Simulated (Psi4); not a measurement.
**C4H6 (2-butyne) at M06-L/cc-pVDZ**

Aim: the vertical singlet–triplet gap of C4H6 (2-butyne) at M06-L/cc-pVDZ, from 2 runs. 

The results are computed with Psi4 1.11.

1 further run of the same task is left out (set aside as unsound or not needed).

## Step 1: The structure to begin with

C4H6 has 10 atoms, charge 0, and is taken as a singlet. As SMILES, `CC#CC`. The shape is that of a PBE0-D4/def2-TZVP optimisation.

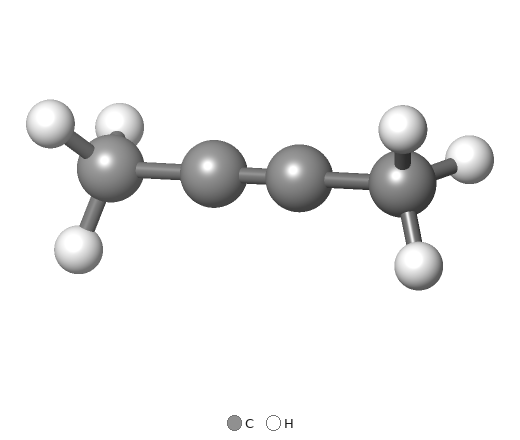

The structure, seen from a chosen angle (carbon grey, hydrogen white).

## Step 2: Energy and gradient at M06-L/cc-pVDZ

Contents of job.inp:

```
memory 1.6 GB

molecule geom {
  0 1
  C     -0.988400     1.211300    -1.318100
  C     -0.283900     0.351000    -0.385600
  C      0.299800    -0.361500     0.386500
  C      1.005100    -1.221500     1.318700
  H     -1.555600     0.623200    -2.044200
  H     -1.691300     1.865400    -0.795800
  H     -0.291300     1.844700    -1.872600
  H      2.083000    -1.195200     1.139600
  H      0.830200    -0.909200     2.351500
  H      0.675500    -2.259300     1.223000
  symmetry c1
}

set {
  puream               true
  e_convergence        1e-09
  d_convergence        1e-08
  scf_type             pk
  dft_radial_points    99
  dft_spherical_points 590
}

e_tot, wfn = gradient('m06-l/cc-pVDZ', return_wfn=True)
oeprop(wfn, 'WIBERG_LOWDIN_INDICES', 'LOWDIN_CHARGES', 'QUADRUPOLE')
```

The run is started by

```console
$ psi4 -i job.inp -o job.out -n 1
```

job.out:

```text
[...]
  Running in c1 symmetry.
[...]
  Nuclear repulsion =  100.368215738223157
[...]
  Multiplicity = 1
[...]
  Nalpha       = 15
  Nbeta        = 15
[...]
    Number of basis functions: 86
[...]
   @RKS iter   1:  -155.58663442053131   -3.07207e-01   9.04978e-03 DIIS/ADIIS
[...]
   @RKS iter  10:  -155.96281306892999   -1.73372e-11   5.51316e-09 DIIS
[...]
    Orbital Energies [Eh]
    ---------------------
    Doubly Occupied:
       1A    -10.071827     2A    -10.071815     3A    -10.040326
       4A    -10.038275     5A     -0.743676     6A     -0.707521
       7A     -0.622945     8A     -0.444150     9A     -0.393308
      10A     -0.391560    11A     -0.391543    12A     -0.379124
      13A     -0.379104    14A     -0.219026    15A     -0.219024
[...]
  @RKS Final Energy:  -155.96281306892999
   => Energetics <=
    Nuclear Repulsion Energy =            100.3682157382231566
    One-Electron Energy =                -406.7499261135285451
    Two-Electron Energy =                 174.3375360562733647
    DFT Exchange-Correlation Energy =     -23.9186387498979727
    Empirical Dispersion Energy =           0.0000000000000000
    VV10 Nonlocal Energy =                  0.0000000000000000
    Total Energy =                       -155.9628130689299894
[...]
  -Total Gradient:
     Atom            X                  Y                   Z
    ------   -----------------  -----------------  -----------------
       1       -0.003491756388     0.004371329954    -0.004694158207
       2        0.014203405672    -0.017356531885     0.018811854841
       3       -0.014234458736     0.017346303058    -0.018810952022
       4        0.003609685897    -0.004313319247     0.004674046719
       5        0.002480814621     0.001229881543     0.003190127504
       6        0.002928168132    -0.002912561250    -0.000975003739
       7       -0.001769780787    -0.002844226731     0.002648253775
       8       -0.004216004447     0.000639670064    -0.000178665807
       9       -0.000002441359    -0.000322939732    -0.004210337569
      10        0.000493735216     0.004161358120    -0.000466349342
[...]
 Multipole Moments:
 ------------------------------------------------------------------------------------
     Multipole            Electronic (a.u.)      Nuclear  (a.u.)        Total (a.u.)
 ------------------------------------------------------------------------------------
 L = 1.  Multiply by 2.5417464519 to convert [e a0] to [Debye]
 Dipole X            :         -0.0010209            0.0013321            0.0003113
 Dipole Y            :         -0.0004132            0.0005412            0.0001280
 Dipole Z            :          0.0005004           -0.0006244           -0.0001241
 Magnitude           :                                                    0.0003587
 L = 2.  Multiply by 1.3450342976 to convert [e a0^2] to [Debye ang]
 Quadrupole XX       :       -102.4970313           84.9680743          -17.5289570
 Quadrupole XY       :         88.7081857          -90.0947567           -1.3865711
[...]
```

Run time: 44 s. Hardware: 1 thread of Intel Xeon Platinum 8488C (Sapphire Rapids), shared host; peak memory 1.1 GiB.

## Step 3: The triplet at the same level

Contents of job.dat:

```
memory 1600 MB

molecule {
  0 3
  C     -0.988400     1.211300    -1.318100
  C     -0.283900     0.351000    -0.385600
  C      0.299800    -0.361500     0.386500
  C      1.005100    -1.221500     1.318700
  H     -1.555600     0.623200    -2.044200
  H     -1.691300     1.865400    -0.795800
  H     -0.291300     1.844700    -1.872600
  H      2.083000    -1.195200     1.139600
  H      0.830200    -0.909200     2.351500
  H      0.675500    -2.259300     1.223000
  symmetry c1
  no_reorient
  no_com
}

set basis cc-pVDZ
set reference uks
set puream true
set e_convergence 1e-09
set d_convergence 1e-08
set scf_type pk
set dft_radial_points 99
set dft_spherical_points 590
set maxiter 200

gradient('m06-l')
```

The run is started by

```console
$ psi4 -i job.dat -o job.out -n 1
```

job.out:

```text
[...]
  Running in c1 symmetry.
[...]
  Nuclear repulsion =  100.368215738223157
[...]
  Multiplicity = 3
[...]
  Nalpha       = 16
  Nbeta        = 14
[...]
    Number of basis functions: 86
[...]
   @UKS iter   1:  -155.35824379984655   -7.88160e-02   8.90037e-03 ADIIS/DIIS
[...]
   @UKS iter  28:  -155.75193340292574   -1.58309e-11   7.15326e-09 DIIS
[...]
   @S^2 Observed:                2.010570943E+00
[...]
  @UKS Final Energy:  -155.75193340292574
   => Energetics <=
    Nuclear Repulsion Energy =            100.3682157382231566
    One-Electron Energy =                -406.2986177387709859
    Two-Electron Energy =                 174.1396784540987994
    DFT Exchange-Correlation Energy =     -23.9612098564767173
    Empirical Dispersion Energy =           0.0000000000000000
    VV10 Nonlocal Energy =                  0.0000000000000000
    Total Energy =                       -155.7519334029257436
[...]
 Multipole Moments:
 ------------------------------------------------------------------------------------
     Multipole            Electronic (a.u.)      Nuclear  (a.u.)        Total (a.u.)
 ------------------------------------------------------------------------------------
 L = 1.  Multiply by 2.5417464519 to convert [e a0] to [Debye]
 Dipole X            :         -0.4356504            0.4650616            0.0294112
 Dipole Y            :          0.2592308           -0.2921517           -0.0329208
 Dipole Z            :         -0.0724691            0.0198421           -0.0526270
 Magnitude           :                                                    0.0686906
[...]
  -Total Gradient:
     Atom            X                  Y                   Z
    ------   -----------------  -----------------  -----------------
       1       -0.021984073205     0.023664895552    -0.018122080857
       2        0.125361315858    -0.157257560387     0.175178593548
       3       -0.129759415666     0.162198967894    -0.167311976212
       4        0.016266332472    -0.016977699134     0.028626333204
       5        0.007573221466     0.002176866000     0.005425684972
       6        0.014860742080    -0.014434331293    -0.001317105815
       7       -0.002815332321    -0.005937836170     0.002554396731
       8       -0.009420091233    -0.000312470495    -0.002525728255
       9       -0.002551715498     0.000780187443    -0.020541576571
      10        0.002468057563     0.006100559543    -0.001981200305
[...]
```

Wall time 2.2 min (1 thread of Intel Xeon Platinum 8488C (Sapphire Rapids), shared host); peak memory 1.1 GiB.

## Step 4: What came out

Level: M06-L/cc-pVDZ.

| quantity | value |
| --- | --- |
| singlet: total energy | -155.96281 Eh |
| singlet: dipole moment | 0.00 D |
| singlet: HOMO energy | -5.96 eV |
| singlet: LUMO energy | 1.18 eV |
| singlet: HOMO–LUMO gap | 7.14 eV |
| singlet: largest force on an atom | 1.506 eV/Å |
| triplet: total energy | -155.75193 Eh |
| triplet: dipole moment | 0.17 D |
| triplet: HOMO energy (highest over α and β) | -0.37 eV |
| triplet: ⟨S²⟩ | 2.011 |
| triplet: largest force on an atom | 13.715 eV/Å |
| vertical energy of the triplet above the singlet | 5.738 eV |

What this shows: At this shape the triplet lies 5.74 eV (554 kJ/mol) above the singlet. The largest force (singlet) is 1.51 eV/Å: the shape isn't a stationary point for this species at this level.
